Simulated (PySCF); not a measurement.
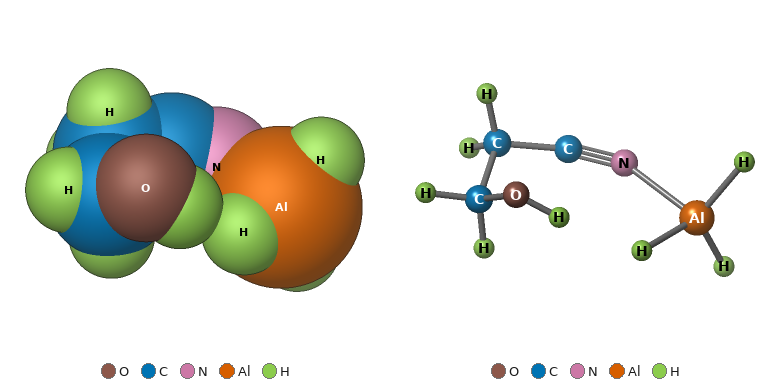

Source: calculation with PySCF.

Both panels show the same species.

Identify the structure.

Formula C₃H₈AlNO. SMILES: `OCCC#[N+][AlH3-]`. Among its groups: alcohol. This geometry has C1 symmetry. Coordination, clear cases only: 1 O bent; 2 C tetrahedral; 1 N bent.

Time and hardware: the PBE0-D3(BJ)/def2-SVP geometry optimisation behind this (14 atoms in its input) took 62 s (wall time) on one thread (processor not recorded).
